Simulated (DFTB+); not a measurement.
## Geometry relaxation of CH7Ge2N

System: CH7Ge2N.
Method: GFN2-xTB, R-SCC, dispersion built in (DFTB+ 25.1).

The geometry comes from this level: GFN2-xTB.

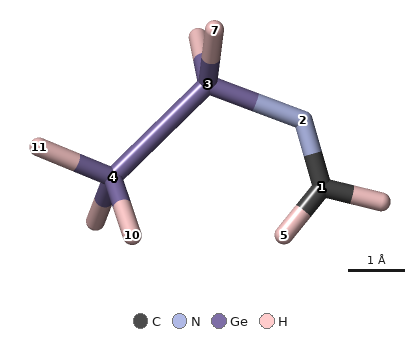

*The input geometry (stick view, seen on its broad side; atoms are numbered from 1 in the order of the input). Sticks mark near contacts.*

## Input (dftb_in.hsd)
```
Geometry = xyzFormat {
  <<< "input.xyz"
}

Driver = GeometryOptimisation {
  Optimiser = Rational {}
  MaxSteps = 100
  Convergence {
    GradElem = 0.001
  }
  AppendGeometries = Yes
}

Hamiltonian = xTB {
  Method = "GFN2-xTB"
}

Analysis {
  PrintForces = Yes
}

Options {
  WriteResultsTag = Yes
}

InputVersion = 25.1
```

## File input.xyz
```
11

C      0.067320     2.046730     0.655010
N      0.676870     1.128460     1.244190
Ge     0.680260    -0.649290     0.778850
Ge    -0.599360    -1.205120    -1.173420
H     -0.556680     1.914260    -0.240290
H      0.141500     3.065320     1.029880
H      2.149520    -0.965650     0.674960
H      0.208970    -1.324670     2.040520
H     -2.085140    -1.151070    -0.958340
H     -0.351990    -0.285350    -2.337030
H     -0.331270    -2.573630    -1.714320
```

Hardware: 1 thread of Intel Xeon @ 2.50GHz (Skylake/Cascade Lake), 144 GiB of memory available, shared host.

Command:
```bash
dftb+ > dftb.out
```

## What the program printed
```
|  DFTB+ development version (commit: a23bfb2)

Reading input file 'dftb_in.hsd'
Parser version: 14

--------------------------------------------------------------------------------

Processed input in HSD format written to 'dftb_pin.hsd'

Starting initialization...
--------------------------------------------------------------------------------
OpenMP threads:              1
Chosen random seed:          1617727327
Current stacksize:           unlimited
Mode:                        Geometry optimisation relaxation
Self consistent charges:     Yes
SCC-tolerance:                 0.100000E-04
Max. scc iterations:                    100
Shell resolved Hubbard:      Yes
Spin polarisation:           No
Nr. of up electrons:            12.000000
Nr. of down electrons:          12.000000
Periodic boundaries:         No
Electronic solver:           Relatively robust
Mixer:                       Broyden mixer
Mixing parameter:                  0.200000
Nr. of chrg. vec. in memory:            100
Max. SCC-cycles:                        100
Max. nr. of geometry steps:             100
tblite library version:      0.3.0
-> parametrization:          GFN2-xTB
-> repulsion:                Yes
-> dispersion:               Yes
-> halogen bonding:          No
-> electrostatics:           Yes
   -> isotropic:             Yes
   -> anisotropic:           Yes
   -> third-order:           Yes
Electronic temperature:              0.950045E-03 H      0.258520E-01 eV
Initial charges:             Set automatically (system chrg:   0.000E+00)
Included shells:             C:  s, p
                             N:  s, p
                            Ge:  s, p, d
                             H:  s
Extra options:
                             Mulliken analysis
                             Force calculation
Force type                   original

--------------------------------------------------------------------------------

***  Geometry step: 0

 iSCC Total electronic   Diff electronic      SCC error
    1   -0.12504288E+02    0.00000000E+00    0.79344295E+00
    2   -0.12569105E+02   -0.12504288E+02    0.46714123E+00
    3   -0.12570560E+02   -0.64817275E-01    0.26646648E+00
    4   -0.12565841E+02   -0.14550177E-02    0.14542310E+00
    5   -0.12562439E+02    0.47188626E-02    0.13343593E+00
    6   -0.12560718E+02    0.34018186E-02    0.24909402E-01
    7   -0.12560848E+02    0.17215080E-02    0.29064683E-01
    8   -0.12561221E+02   -0.13010044E-03    0.37674810E-02
    9   -0.12561336E+02   -0.37359587E-03    0.15502201E-02
   10   -0.12561361E+02   -0.11464851E-03    0.15447573E-02
   11   -0.12561358E+02   -0.24556922E-04    0.21614228E-03
   12   -0.12561359E+02    0.23130144E-05    0.85663703E-04
   13   -0.12561359E+02   -0.64924231E-06    0.44167796E-04
   14   -0.12561359E+02    0.20836281E-06    0.45299896E-05

Total Energy:                      -12.4464773434 H         -338.6859 eV
Extrapolated to 0K:                -12.4464773434 H         -338.6859 eV
Total Mermin free energy:          -12.4464773434 H         -338.6859 eV
Force related energy:              -12.4464773434 H         -338.6859 eV

total energy  -1.2446477E+01 H       energy change -1.2446477E+01 H
gradient norm  7.9965638E-04 H/a0    max. gradient  4.2227036E-04 H/a0
step length    0.0000000E+00 a0      max. step      0.0000000E+00 a0

Geometry converged

--------------------------------------------------------------------------------
--------------------------------------------------------------------------------
SCC                                    +       0.01 ( 75.2%)       0.03 ( 89.2%)
--------------------------------------------------------------------------------
Missing                                +       0.00 ( 24.8%)       0.00 ( 10.8%)
Total                                  =       0.02 (100.0%)       0.04 (100.0%)
--------------------------------------------------------------------------------
```

## File detailed.out
```
Fermi distribution function

Geometry optimization step: 0

********************************************************************************
 iSCC Total electronic   Diff electronic      SCC error
   14   -0.12561359E+02    0.20836281E-06    0.45299896E-05
********************************************************************************

 Total charge:    -0.00000000

 Atomic gross charges (e)
 Atom           Charge
    1       0.06136822
    2      -0.23836497
    3       0.15496275
    4       0.08354842
    5       0.02374578
    6       0.05056353
    7      -0.02329964
    8      -0.02377815
    9      -0.03011634
   10      -0.03300856
   11      -0.02562102

Nr. of electrons (up):     24.00000000
Atom populations (up)
 Atom       Population
    1       3.93863178
    2       5.23836497
    3       3.84503725
    4       3.91645158
    5       0.97625422
    6       0.94943647
    7       1.02329964
    8       1.02377815
    9       1.03011634
   10       1.03300856
   11       1.02562102

l-shell populations (up)
 Atom Sh.   l       Population
    1   1   0       1.10862055
    1   2   1       2.83001122
    2   1   0       1.43885807
    2   2   1       3.79950690
    3   1   0       1.62422463
    3   2   1       1.97467271
    3   3   2       0.24613991
    4   1   0       1.63284878
    4   2   1       2.15417330
    4   3   2       0.12942951
    5   1   0       0.97625422
    6   1   0       0.94943647
    7   1   0       1.02329964
    8   1   0       1.02377815
    9   1   0       1.03011634
   10   1   0       1.03300856
   11   1   0       1.02562102

Orbital populations (up)
 Atom Sh.   l   m       Population  Label
    1   1   0   0       1.10862055  s
    1   2   1  -1       0.98908919  p_y
    1   2   1   0       0.94723292  p_z
    1   2   1   1       0.89368912  p_x
    2   1   0   0       1.43885807  s
    2   2   1  -1       1.16204842  p_y
    2   2   1   0       1.40582447  p_z
    2   2   1   1       1.23163400  p_x
    3   1   0   0       1.62422463  s
    3   2   1  -1       0.58738813  p_y
    3   2   1   0       0.68765470  p_z
    3   2   1   1       0.69962988  p_x
    3   3   2  -2       0.03544271  d_xy
    3   3   2  -1       0.01673360  d_yz
    3   3   2   0       0.08691487  d_z2
    3   3   2   1       0.06044557  d_xz
    3   3   2   2       0.04660316  d_x2-y2
    4   1   0   0       1.63284878  s
    4   2   1  -1       0.72190066  p_y
    4   2   1   0       0.71921320  p_z
    4   2   1   1       0.71305943  p_x
    4   3   2  -2       0.02821079  d_xy
    4   3   2  -1       0.00085680  d_yz
    4   3   2   0       0.03961703  d_z2
    4   3   2   1       0.05812252  d_xz
    4   3   2   2       0.00262236  d_x2-y2
    5   1   0   0       0.97625422  s
    6   1   0   0       0.94943647  s
    7   1   0   0       1.02329964  s
    8   1   0   0       1.02377815  s
    9   1   0   0       1.03011634  s
   10   1   0   0       1.03300856  s
   11   1   0   0       1.02562102  s

Fermi level:                        -0.3176280162 H           -8.6431 eV
Band energy:                       -12.1084198666 H         -329.4869 eV
TS:                                  0.0000000000 H            0.0000 eV
Band free energy (E-TS):           -12.1084198666 H         -329.4869 eV
Extrapolated E(0K):                -12.1084198666 H         -329.4869 eV
Input / Output electrons (q):     24.0000000000     24.0000000000

Energy H0:                         -12.5782355752 H         -342.2712 eV
Energy SCC:                          0.0168768700 H            0.4592 eV
Total Electronic energy:           -12.5613587052 H         -341.8120 eV
Repulsive energy:                    0.1216112876 H            3.3092 eV
Total energy:                      -12.4464773434 H         -338.6859 eV
Extrapolated to 0:                 -12.4464773434 H         -338.6859 eV
Total Mermin free energy:          -12.4464773434 H         -338.6859 eV
Force related energy:              -12.4464773434 H         -338.6859 eV

Non-constrained calculation

SCC converged

Full geometry written in geo_end.{xyz|gen}

Total Forces
    1     -0.000014496626      0.000361170984     -0.000216079032
    2      0.000218330086     -0.000422270356      0.000276509603
    3      0.000028554680      0.000057621878      0.000175312647
    4     -0.000085660724     -0.000108938982     -0.000247197900
    5     -0.000086544467     -0.000001442488     -0.000035109884
    6     -0.000115542022      0.000060947362     -0.000038778973
    7     -0.000012542956     -0.000020279543     -0.000032117138
    8      0.000035868255     -0.000012418825      0.000009552922
    9     -0.000032425557      0.000029741936      0.000061533535
   10      0.000046627083      0.000067857457      0.000019873752
   11      0.000017832249     -0.000011989423      0.000026500467

Maximal derivative component:        0.422270E-03 au

Dipole moment:   -0.31465485    0.12132132   -0.39529326 au
Dipole moment:   -0.79977291    0.30836806   -1.00473534 Debye

Geometry converged
```

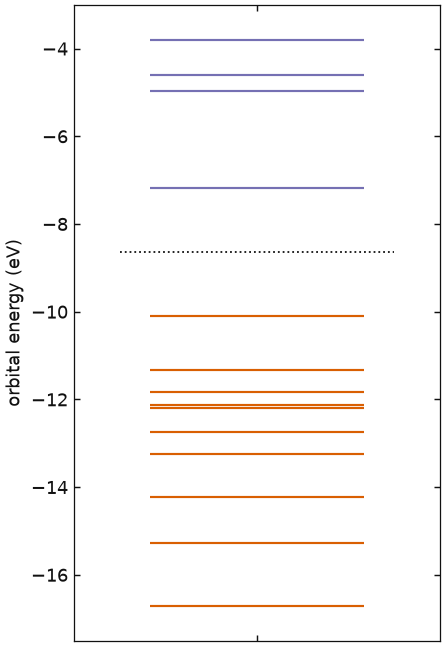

*Orbital energies near the frontier; the dotted line parts filled from empty levels, and levels within 0.02 eV of each other stand side by side.*

Highest filled −10.11 eV, lowest empty −7.18 eV, 2.93 eV apart.

## Key numbers

| quantity | value |
| --- | --- |
| outcome | converged |
| total energy | −12.446477 hartree |
| basis functions | 33 |
| largest force | 0.028 eV/Å |
| HOMO | −10.11 eV |
| LUMO | −7.18 eV |
| dipole moment | 1.32 D |
| peak memory | 0.071 GiB |

## Remarks

Settings chosen away from the usual ones: optimiser.

The DFTB+ run behind this (11 atoms in its input) took 0.08 s of wall time on one thread of Intel Xeon Platinum 8259CL (Skylake/Cascade Lake). The machine was shared with other jobs, which can slow a run.
